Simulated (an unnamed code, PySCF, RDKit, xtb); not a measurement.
# Solving CH2KLiSSe, step by step, part 2 of 2

Only the formula CH2KLiSSe is given. Aim: find the structure of lowest free energy at 298.15 K, then its properties.

xtb, the unnamed code and PySCF; isolated molecules. Earlier steps stand in the parts before.

### Step 10. Last filter: a higher level

Single points at CCSD(T)/def2-SVP + MP2/def2-TZVPP - MP2/def2-SVP on the refined geometries decide the order.

c012a, CCSD(T)/def2-SVP:

input.yaml

```yaml
crystal:
  periodic: [false, false, false]
  atoms:
    - {symbol: C, position_ang: [-0.251137, -0.041538, 0.308351]}
    - {symbol: K, position_ang: [-3.181788, 0.551210, 0.535032]}
    - {symbol: Li, position_ang: [-0.992235, -0.902334, -1.923895]}
    - {symbol: S, position_ang: [-0.702781, 1.149967, -1.025560]}
    - {symbol: Se, position_ang: [-1.227710, -1.817393, 0.266760]}
    - {symbol: H, position_ang: [0.817211, -0.270313, 0.256093]}
    - {symbol: H, position_ang: [-0.415531, 0.405262, 1.298798]}
basis:
  gaussian:
    orbitals: def2-SVP
correlation:
  method: ccsd_t
  frozen_orbitals: {Li: 0, K: 5, Se: 9, C: 1, H: 0, S: 5}
```

Run with:

```console
$ dft run input.yaml --threads 2 --pin off --max-ram 4350MiB --events-out events.jsonl --progress --plain --runs-dir runs
```

What it wrote, shortened:

```text
Warning: RAYON_NUM_THREADS=2 ignored (pool sized by the plan → 2); use --threads N
Functional definition: HF
  name "HF"
[...]
1074 factors; integrals over basis functions are off by at most 1.3e-3 eV
[...]
mean field -93677.76765764 eV, -3442.5944643469 hartree, gradient 2.1e-6 eV, S^2 0.000000; 0 other end points of the search recorded, 0 dependent functions left out
20 core orbitals not correlated: weight in the atoms' cores, before any rotation towards them, 1.000 or more for the frozen orbitals, at most 0.000 for the correlated occupied ones
reference -93677.76765764 eV, -3442.5944643469 hartree; 20, 20 occupied and 67, 67 virtual orbitals, 1074 factors
second order -15.42974624 eV of doubles, -0.00000000 eV of singles
cycle   1  -15.70386081 eV  change   -2.7e-1 eV  update   8.5e-2
[...]
cycle   9  -16.14622235 eV  change   -8.3e-6 eV  update   2.6e-5
perturbative correction -0.47769880 eV, -0.0175551071 hartree
Total energy: -93694.39157879 eV, -3443.2053821808 hartree
```

Run time: 12 s. Hardware: 2 threads of Arm Neoverse V1, shared host.

### Step 11. c012a at MP2/def2-TZVPP

input.yaml

```yaml
basis:
  gaussian:
    orbitals: def2-TZVPP
crystal:
  periodic: [false, false, false]
  atoms:
    - symbol: C
      position_ang: [-0.251137, -0.041538, 0.308351]
    - symbol: K
      position_ang: [-3.181788, 0.551210, 0.535032]
    - symbol: Li
      position_ang: [-0.992235, -0.902334, -1.923895]
    - symbol: S
      position_ang: [-0.702781, 1.149967, -1.025560]
    - symbol: Se
      position_ang: [-1.227710, -1.817393, 0.266760]
    - symbol: H
      position_ang: [0.817211, -0.270313, 0.256093]
    - symbol: H
      position_ang: [-0.415531, 0.405262, 1.298798]
correlation:
  method: mp2
  frozen_orbitals: {Li: 0, K: 5, Se: 9, C: 1, H: 0, S: 5}
```

Run with:

```console
$ dft run input.yaml --threads 2 --pin off --max-ram 4350MiB --events-out events.jsonl --progress --plain --runs-dir runs
```

What it wrote, shortened:

```text
Warning: RAYON_NUM_THREADS=2 ignored (pool sized by the plan → 2); use --threads N
[... 2 set-up lines as earlier in the session ...]
[...]
1381 factors; integrals over basis functions are off by at most 1.2e-3 eV
[...]
mean field -93692.94244864 eV, -3443.1521276301 hartree, gradient 6.0e-6 eV, S^2 0.000000; 0 other end points of the search recorded, 0 dependent functions left out
20 core orbitals not correlated: weight in the atoms' cores, before any rotation towards them, 1.000 or more for the frozen orbitals, at most 0.000 for the correlated occupied ones
reference -93692.94244864 eV, -3443.1521276301 hartree; 20, 20 occupied and 161, 161 virtual orbitals, 1381 factors
second order -22.67850254 eV of doubles, -0.00000000 eV of singles
Total energy: -93715.62095118 eV, -3443.9855472266 hartree
```

Wall time 5.7 s (2 threads of Arm Neoverse V1, shared host).

### Step 12. c099a at CCSD(T)/def2-SVP

input.yaml

```yaml
crystal:
  periodic: [false, false, false]
  atoms:
    - {symbol: C, position_ang: [-1.233838, -1.321585, 0.737613]}
    - {symbol: K, position_ang: [1.690218, -1.910224, 1.000916]}
    - {symbol: Li, position_ang: [-2.365152, 0.862104, -0.027228]}
    - {symbol: S, position_ang: [-3.031961, -1.127166, 0.632129]}
    - {symbol: Se, position_ang: [-0.070262, 0.289943, 0.217366]}
    - {symbol: H, position_ang: [-0.964831, -1.565906, 1.777887]}
    - {symbol: H, position_ang: [-0.927245, -2.143972, 0.071345]}
basis:
  gaussian: {orbitals: def2-SVP}
correlation: {method: ccsd_t, frozen_orbitals: {Li: 0, K: 5, Se: 9, C: 1, H: 0, S: 5}}
```

Run with:

```console
$ dft run input.yaml --threads 2 --pin off --max-ram 4350MiB --events-out events.jsonl --progress --plain --runs-dir runs
```

What it wrote, shortened:

```text
Warning: RAYON_NUM_THREADS=2 ignored (pool sized by the plan → 2); use --threads N
[... 2 set-up lines as earlier in the session ...]
[...]
1076 factors; integrals over basis functions are off by at most 1.3e-3 eV
[...]
mean field -93677.02412542 eV, -3442.5671400417 hartree, gradient 2.7e-6 eV, S^2 0.000000; 0 other end points of the search recorded, 0 dependent functions left out
20 core orbitals not correlated: weight in the atoms' cores, before any rotation towards them, 1.000 or more for the frozen orbitals, at most 0.000 for the correlated occupied ones
reference -93677.02412542 eV, -3442.5671400417 hartree; 20, 20 occupied and 67, 67 virtual orbitals, 1076 factors
second order -15.40124424 eV of doubles, -0.00000000 eV of singles
cycle   1  -15.67686970 eV  change   -2.8e-1 eV  update   8.6e-2
[...]
cycle  10  -16.12125645 eV  change   -2.0e-5 eV  update   2.4e-5
perturbative correction -0.47475167 eV, -0.0174468021 hartree
Total energy: -93693.62013354 eV, -3443.1770320908 hartree
```

Wall time 13 s (2 threads of Arm Neoverse V1, shared host).

### Step 13. Putting it together

Energies in kcal/mol from c012a; G adds the thermal terms to the CCSD(T)/def2-SVP + MP2/def2-TZVPP - MP2/def2-SVP energy.

```
label                           SMILES     spin  PBE0-D3(BJ)/pcseg-1  HF/def2-SVP  MP2/def2-SVP  CCSD(T)/def2-SVP + MP2/def2-TZVPP - MP2/def2-SVP     G  share at equilibrium     T1
c012a    [H]1[CH]2[S]3[Li][Se]2[K]13 ‡  singlet                  0.0          0.0           0.0                                               0.0   0.0               100.0 %  0.009
c452a  [H]1[K]2[H][C]13[Se][Li][S]23 ‡  singlet                 16.4         14.3          16.2                                              14.4  13.4               < 0.1 %  0.009
c099a  [H]1[K]2[H][C]13[S][Li][Se]23 ‡  singlet                 15.6         17.1          17.8                                              15.1  13.8               < 0.1 %  0.009
```

‡ marks the bonded skeleton alone, with all bonds drawn single: no Lewis structure was assigned that passes a check against the bond lengths.

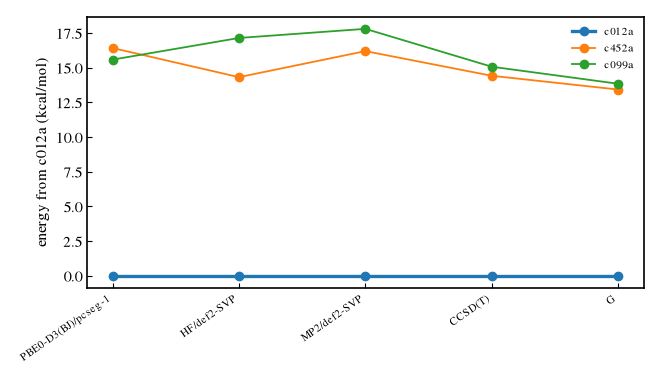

The finalists at each level, measured from c012a.

Lowest found: c012a, `[H]1[CH]2[S]3[Li][Se]2[K]13` ‡, a singlet of point group C1. Bond lengths: C1–S4 1.845 Å, K2–S4 2.990 Å, Li3–S4 2.259 Å, C1–Se5 2.027 Å, K2–Se5 3.082 Å, Li3–Se5 2.386 Å, C1–H6 1.094 Å, C1–H7 1.099 Å. Some angles: C1–S4–K2 72.3°, C1–S4–Li3 74.5°, K2–S4–Li3 85.4°, S4–C1–Se5 115.7°, S4–K2–Se5 65.3°, S4–Li3–Se5 89.8°, C1–Se5–K2 68.3°, C1–Se5–Li3 68.6°, K2–Se5–Li3 81.2°, S4–C1–H6 109.9°.

```xyz
7

C    -0.2511   -0.0415    0.3084
K    -3.1818    0.5512    0.5350
Li   -0.9922   -0.9023   -1.9239
S    -0.7028    1.1500   -1.0256
Se   -1.2277   -1.8174    0.2668
H     0.8172   -0.2703    0.2561
H    -0.4155    0.4053    1.2988
```

‡ marks the bonded skeleton alone, with all bonds drawn single: no Lewis structure was assigned that passes a check against the bond lengths.

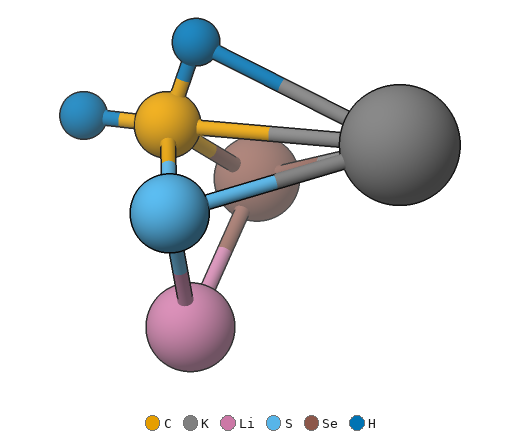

The lowest structure found, seen from a chosen angle (carbon amber, potassium grey, lithium pink, sulfur blue, selenium brown, hydrogen blue).

### Step 14. Density, orbitals and dipole (PBE0/def2-TZVPD)

input.yaml

```yaml
crystal:
  periodic: [false, false, false]
  atoms:
    - {symbol: C, position_ang: [-0.251137, -0.041538, 0.308351]}
    - {symbol: K, position_ang: [-3.181788, 0.551210, 0.535032]}
    - {symbol: Li, position_ang: [-0.992235, -0.902334, -1.923895]}
    - {symbol: S, position_ang: [-0.702781, 1.149967, -1.025560]}
    - {symbol: Se, position_ang: [-1.227710, -1.817393, 0.266760]}
    - {symbol: H, position_ang: [0.817211, -0.270313, 0.256093]}
    - {symbol: H, position_ang: [-0.415531, 0.405262, 1.298798]}
basis:
  gaussian: {orbitals: def2-TZVPD}
hamiltonian: {xc: {name: PBE0}}
output: {forces: true, orbitals: {seedname: orbitals}}
```

Run with:

```console
$ dft run input.yaml --threads 2 --pin off --max-ram 4350MiB --events-out events.jsonl --progress --plain --runs-dir runs
```

What it wrote, shortened:

```text
Warning: RAYON_NUM_THREADS=2 ignored (pool sized by the plan → 2); use --threads N
[... 2 set-up lines as earlier in the session ...]
[...]
1584 factors; their error is unknown
[...]
mean field -93770.16837933 eV, -3445.9901282374 hartree, gradient 2.6e-5 eV, S^2 0.000000; 0 other end points of the search recorded, 0 dependent functions left out
[...]
reference -93770.16843010 eV, -3445.9901301031 hartree; 40, 40 occupied and 171, 171 virtual orbitals, 1584 factors
[...]
Atom 2 at    -0.992235    -0.902334    -1.923895 Å, force     0.012943     0.056668     0.137196 eV/Å
Atom 3 at    -0.702781     1.149967    -1.025560 Å, force     0.054641    -0.181401     0.106569 eV/Å
Atom 4 at    -1.227710    -1.817393     0.266760 Å, force     0.137645     0.146491    -0.064401 eV/Å
Atom 5 at     0.817211    -0.270313     0.256093 Å, force    -0.183872     0.023659    -0.039924 eV/Å
Atom 6 at    -0.415531     0.405262     1.298798 Å, force    -0.023216    -0.057083    -0.174175 eV/Å
Dipole moment:    -1.355132     0.391248     0.017667 e Å
```

It took 12 s on 2 threads of Arm Neoverse V1, shared host; peak memory 0.77 GiB.

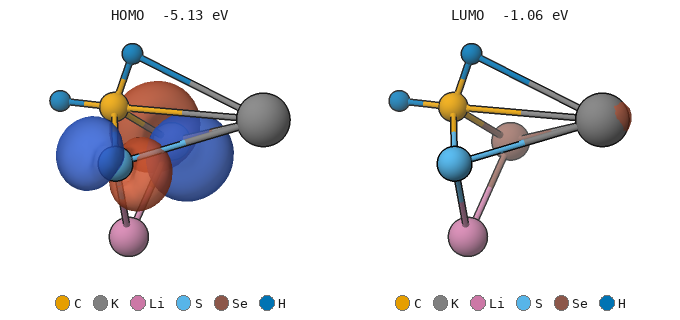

Frontier orbitals of this run, surfaces at ±0.2 Å^-3/2.

### Step 15. Frequencies after a tight-binding relaxation (GFN2-xTB)

start.xyz

```xyz
7
c012a
C     -0.251137    -0.041538     0.308351
K     -3.181788     0.551210     0.535032
Li    -0.992235    -0.902334    -1.923895
S     -0.702781     1.149967    -1.025560
Se    -1.227710    -1.817393     0.266760
H      0.817211    -0.270313     0.256093
H     -0.415531     0.405262     1.298798
```

Run with:

```console
$ xtb start.xyz --gfn 2 --ohess tight
```

What it wrote, shortened:

```text
[...]
         ::                     SUMMARY                     ::
         :::::::::::::::::::::::::::::::::::::::::::::::::::::
         :: total energy             -10.132962383846 Eh    ::
         :: gradient norm              0.000496326048 Eh/a0 ::
         :: HOMO-LUMO gap              1.382887408963 eV    ::
         ::.................................................::
         :: SCC energy               -10.187661823689 Eh    ::
         :: -> isotropic ES            0.100544571469 Eh    ::
         :: -> anisotropic ES         -0.006985118475 Eh    ::
         :: -> anisotropic XC          0.008283918243 Eh    ::
         :: -> dispersion             -0.005570228955 Eh    ::
         :: repulsion energy           0.054699439843 Eh    ::
         :: add. restraining           0.000000000000 Eh    ::
         :: total charge               0.000000000000 e     ::
         :::::::::::::::::::::::::::::::::::::::::::::::::::::
[...]
          | TOTAL ENERGY              -10.132962383846 Eh   |
          | TOTAL ENTHALPY            -10.095171157590 Eh   |
          | TOTAL FREE ENERGY         -10.137023778650 Eh   |
          | GRADIENT NORM               0.000496326517 Eh/α |
[...]
```

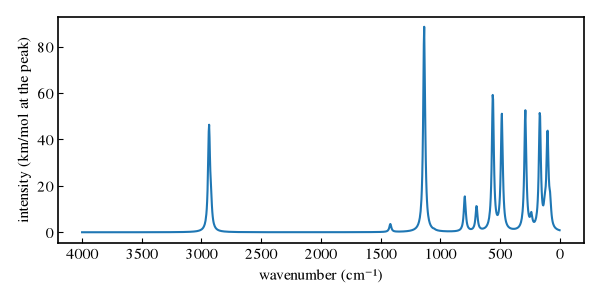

Harmonic infrared spectrum, unscaled, lines broadened by 10 cm⁻¹.

### Step 16. Electronic excitations (TD-B3LYP/def2-SVPD)

An in-house driver calls PySCF's response routines at TD-B3LYP/def2-SVPD; it has no typed input.

What it wrote:

```text
coarse grid: 36096 points
cycle   1  E = -3446.1083949065  dE = -6.846e-01  |g| = 3.985e-01  |ddm| = 3.129e+00
cycle   2  E = -3446.0833646509  dE =  2.503e-02  |g| = 4.992e-01  |ddm| = 1.908e+00
cycle   3  E = -3446.1725862777  dE = -8.922e-02  |g| = 6.977e-02  |ddm| = 9.489e-01
cycle   4  E = -3446.1731541727  dE = -5.679e-04  |g| = 3.598e-02  |ddm| = 1.118e-01
cycle   5  E = -3446.1735147446  dE = -3.606e-04  |g| = 1.136e-02  |ddm| = 4.976e-02
cycle   6  E = -3446.1735424973  dE = -2.775e-05  |g| = 1.387e-03  |ddm| = 1.395e-02
cycle   7  E = -3446.1735430892  dE = -5.919e-07  |g| = 6.720e-04  |ddm| = 3.440e-03
final grid: 70304 points
cycle   8  E = -3446.1736128632  dE = -7.762e-08  |g| = 9.295e-04  |ddm| = 4.604e-03
cycle   9  E = -3446.1736125739  dE =  2.893e-07  |g| = 1.378e-03  |ddm| = 3.445e-03
cycle  10  E = -3446.1736131129  dE = -5.390e-07  |g| = 5.044e-05  |ddm| = 2.011e-03
cycle  11  E = -3446.1736131135  dE = -6.085e-10  |g| = 2.339e-05  |ddm| = 8.092e-05
converged SCF energy = -3446.1736131135

Static polarisability (au): isotropic 103.981, principal 92.266 105.707 113.971

Singlet excitations
state   eV       nm        f      main configurations
  1   2.9466    420.8   0.01140   H->L 0.98
  2   3.2072    386.6   0.08840   H-1->L 0.98
  3   3.5656    347.7   0.01441   H-2->L 0.95
  4   3.6335    341.2   0.00118   H->L+1 0.96
  5   3.6913    335.9   0.02046   H-3->L 0.95
  6   3.8799    319.6   0.00449   H-1->L+1 0.95
  7   4.0588    305.5   0.00070   H->L+2 0.92
  8   4.2251    293.4   0.00888   H->L+3 0.90

Triplet excitations (Tamm-Dancoff, eV): 2.8613 3.1072 3.4966
```

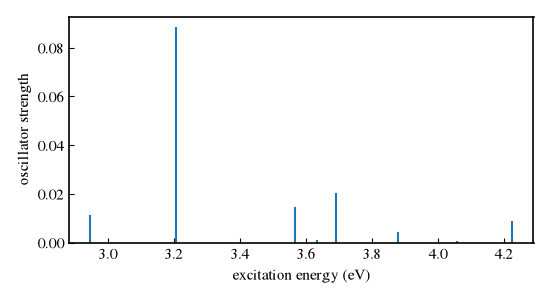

Vertical excitations as sticks.

The roots found:

```
excited state  energy (eV)  strength
            1        2.947    0.0114
            2        3.207    0.0884
            3        3.566    0.0144
            4        3.634    0.0012
            5        3.691    0.0205
            6        3.880    0.0045
            7        4.059    0.0007
            8        4.225    0.0089
```

### Step 17. NMR shieldings (GIAO PBE0/pcSseg-1)

An in-house driver calls PySCF's response routines at GIAO PBE0/pcSseg-1; it has no typed input.

What it wrote:

```text
coarse grid: 36096 points
cycle   1  E = -3445.5595294770  dE = -8.125e-01  |g| = 7.072e-01  |ddm| = 2.622e+00
cycle   2  E = -3445.5747539575  dE = -1.522e-02  |g| = 4.291e-01  |ddm| = 1.225e+00
cycle   3  E = -3445.6134913117  dE = -3.874e-02  |g| = 1.346e-01  |ddm| = 7.131e-01
cycle   4  E = -3445.6178172301  dE = -4.326e-03  |g| = 2.223e-02  |ddm| = 1.932e-01
cycle   5  E = -3445.6179538023  dE = -1.366e-04  |g| = 1.181e-02  |ddm| = 5.221e-02
cycle   6  E = -3445.6179846467  dE = -3.084e-05  |g| = 1.666e-03  |ddm| = 1.581e-02
cycle   7  E = -3445.6179850103  dE = -3.636e-07  |g| = 1.051e-03  |ddm| = 2.602e-03
final grid: 70304 points
cycle   8  E = -3445.6180817443  dE =  4.133e-07  |g| = 1.776e-03  |ddm| = 2.692e-03
cycle   9  E = -3445.6180800103  dE =  1.734e-06  |g| = 3.086e-03  |ddm| = 4.343e-03
cycle  10  E = -3445.6180826098  dE = -2.600e-06  |g| = 8.923e-05  |ddm| = 2.718e-03
cycle  11  E = -3445.6180826113  dE = -1.485e-09  |g| = 1.494e-05  |ddm| = 1.188e-04
cycle  12  E = -3445.6180826114  dE = -3.001e-11  |g| = 4.491e-06  |ddm| = 2.133e-05
converged SCF energy = -3445.6180826114

GIAO shielding tensors (ppm)
atom      isotropic    diamagn.    paramagn.     s11        s22        s33       span
  0 C      153.830     246.625     -92.795    117.530    168.388    175.573     58.043
  1 K     1225.286    1327.924    -102.637   1180.769   1223.982   1271.108     90.339
  2 Li      87.809     100.409     -12.600     81.158     87.523     94.746     13.588
  3 S      527.858    1054.653    -526.795    183.796    573.971    825.808    642.011
  4 Se    1651.653    2998.056   -1346.403    634.199   1706.788   2613.971   1979.772
  5 H       27.151      28.836      -1.685     19.032     27.365     35.056     16.025
  6 H       28.064      29.476      -1.412     20.748     27.947     35.499     14.751
```

Isotropic shieldings (absolute, not shifts; non-relativistic, which misses 10 ppm and more beside bromine and heavier atoms):

```
atoms  shielding (ppm)
   C1            153.8
   K2           1225.3
  Li3             87.8
   S4            527.9
  Se5           1651.7
   H6            27.15
   H7            28.06
```

### Step 18. The cation at the same geometry (PBE0/def2-TZVPD)

input.yaml, as its differences from that of step 14:

```diff
@@ -11,4 +11,9 @@
 basis:
-  gaussian: {orbitals: def2-TZVPD}
-hamiltonian: {xc: {name: PBE0}}
-output: {forces: true, orbitals: {seedname: orbitals}}
+  gaussian:
+    orbitals: def2-TZVPD
+total_charge: 1
+magnetization:
+  spin_polarized: true
+  initial_magnetization: 1
+hamiltonian:
+  xc: {name: PBE0}
```

Run with:

```console
$ dft run input.yaml --threads 2 --pin off --max-ram 4350MiB --events-out events.jsonl --progress --plain --runs-dir runs
```

What it wrote, shortened:

```text
Warning: RAYON_NUM_THREADS=2 ignored (pool sized by the plan → 2); use --threads N
[... 2 set-up lines as earlier in the session ...]
[...]
1584 factors; their error is unknown
[...]
mean field -93763.21808008 eV, -3445.7347094509 hartree, gradient 9.5e-6 eV, S^2 0.759540; 6 other end points of the search recorded, 0 dependent functions left out
reference -93763.21813760 eV, -3445.7347115650 hartree; 40, 39 occupied and 171, 172 virtual orbitals, 1584 factors
Total energy: -93763.21813760 eV, -3445.7347115650 hartree
```

Run time: 49 s. Hardware: 2 threads of Arm Neoverse V1, shared host; peak memory 1.1 GiB.

Difference from the parent: 6.95 eV.

### Step 19. The anion at the same geometry (PBE0/def2-TZVPD)

input.yaml

```yaml
crystal:
  periodic: [false, false, false]
  atoms:
    - symbol: C
      position_ang: [-0.251137, -0.041538, 0.308351]
    - symbol: K
      position_ang: [-3.181788, 0.551210, 0.535032]
    - symbol: Li
      position_ang: [-0.992235, -0.902334, -1.923895]
    - symbol: S
      position_ang: [-0.702781, 1.149967, -1.025560]
    - symbol: Se
      position_ang: [-1.227710, -1.817393, 0.266760]
    - symbol: H
      position_ang: [0.817211, -0.270313, 0.256093]
    - symbol: H
      position_ang: [-0.415531, 0.405262, 1.298798]
basis:
  gaussian: {orbitals: def2-TZVPD}
magnetization: {spin_polarized: true, initial_magnetization: 1}
scf: {lower_state_search: "off"}
hamiltonian: {xc: pbe0}
total_charge: -1
```

Run with:

```console
$ dft run input.yaml --threads 2 --pin off --max-ram 4350MiB --events-out events.jsonl --progress --plain --runs-dir runs
```

What it wrote, shortened:

```text
Warning: RAYON_NUM_THREADS=2 ignored (pool sized by the plan → 2); use --threads N
[... 2 set-up lines as earlier in the session ...]
[...]
1584 factors; their error is unknown
[...]
mean field -93770.55714364 eV, -3446.0044150621 hartree, gradient 2.9e-6 eV, S^2 0.750141; 0 other end points of the search recorded, 0 dependent functions left out
reference -93770.55718434 eV, -3446.0044165579 hartree; 41, 40 occupied and 170, 171 virtual orbitals, 1584 factors
Total energy: -93770.55718434 eV, -3446.0044165579 hartree
Checks for a lower state left out: stability, starts, cluster_reference, orbital_swaps, neighbouring_geometries, increment
```

Run time: 14 s. Hardware: 2 threads of Arm Neoverse V1, shared host; peak memory 0.86 GiB.

Parent less the species with the added electron: 0.39 eV.

### Step 20. The triplet at the same geometry (PBE0/def2-TZVPD)

input.yaml

```yaml
crystal:
  periodic: [false, false, false]
  atoms:
    - {symbol: C, position_ang: [-0.251137, -0.041538, 0.308351]}
    - {symbol: K, position_ang: [-3.181788, 0.551210, 0.535032]}
    - {symbol: Li, position_ang: [-0.992235, -0.902334, -1.923895]}
    - {symbol: S, position_ang: [-0.702781, 1.149967, -1.025560]}
    - {symbol: Se, position_ang: [-1.227710, -1.817393, 0.266760]}
    - {symbol: H, position_ang: [0.817211, -0.270313, 0.256093]}
    - {symbol: H, position_ang: [-0.415531, 0.405262, 1.298798]}
basis:
  gaussian:
    orbitals: def2-TZVPD
magnetization:
  spin_polarized: true
  initial_magnetization: 2
hamiltonian:
  xc: {name: PBE0}
```

Run with:

```console
$ dft run input.yaml --threads 2 --pin off --max-ram 4350MiB --events-out events.jsonl --progress --plain --runs-dir runs
```

What it wrote, shortened:

```text
Warning: RAYON_NUM_THREADS=2 ignored (pool sized by the plan → 2); use --threads N
[... 2 set-up lines as earlier in the session ...]
[...]
1584 factors; their error is unknown
[...]
mean field -93766.79944312 eV, -3445.8663221154 hartree, gradient 1.4e-5 eV, S^2 2.007714; 9 other end points of the search recorded, 0 dependent functions left out
reference -93766.79949039 eV, -3445.8663238525 hartree; 41, 39 occupied and 170, 172 virtual orbitals, 1584 factors
Total energy: -93766.79949039 eV, -3445.8663238525 hartree
```

Wall time 82 s (2 threads of Arm Neoverse V1, shared host); peak memory 1.5 GiB.

It lies 3.37 eV above the singlet.

### Step 21. What came out

The summary covers parts 1 to 2.

| quantity | value |
| --- | --- |
| lowest structure found | [H]1[CH]2[S]3[Li][Se]2[K]13 ‡, singlet, C1 |
| next finalist | [H]1[K]2[H][C]13[Se][Li][S]23 ‡, singlet, 13.4 kcal/mol higher in G |
| share at equilibrium, among the finalists | 100.0 % |
| funnel | 130 starts, 79 minima at GFN2-xTB, 19 screening runs, 3 rescued, 3 relaxed, 3 ranked |
| harmonic wavenumbers, lowest and highest (PBE0-D3(BJ)/pcseg-1) | 128 and 3149 cm⁻¹ |
| rotational constants, same geometry | 0.07655, 0.05159, 0.03492 cm⁻¹ |
| dipole moment (PBE0/def2-TZVPD) | 6.78 D |
| HOMO energy (PBE0/def2-TZVPD) | -5.13 eV |
| LUMO energy (PBE0/def2-TZVPD) | -1.06 eV |
| HOMO–LUMO gap (PBE0/def2-TZVPD) | 4.06 eV |
| lowest excitation (TD-B3LYP/def2-SVPD) | 2.95 eV (f = 0.011) |
| strongest of the states computed, same level | 3.21 eV (f = 0.088) |
| lowest triplet excitation, same level, Tamm-Dancoff | 2.86 eV |
| vertical ionisation energy | 6.95 eV |
| vertical electron affinity | 0.39 eV |
| vertical triplet less singlet | +3.37 eV |

**Reading.** The lowest structure found is `[H]1[CH]2[S]3[Li][Se]2[K]13` ‡. The next finalist is drawn with the same bonds, or is the same ion pair with the metal elsewhere. PBE0-D3(BJ)/pcseg-1, HF/def2-SVP and MP2/def2-SVP already put its bonding pattern lowest among the structures in one piece. The search is not exhaustive (a finite list of starts, one conformer a finalist), so a lower isomer can't be ruled out. Patterns outside the rules of the enumeration were met only by chance. Bonds to the alkali or alkaline-earth atom are largely ionic, and its place along soft bends is ill-defined.

‡ marks the bonded skeleton alone, with all bonds drawn single: no Lewis structure was assigned that passes a check against the bond lengths.
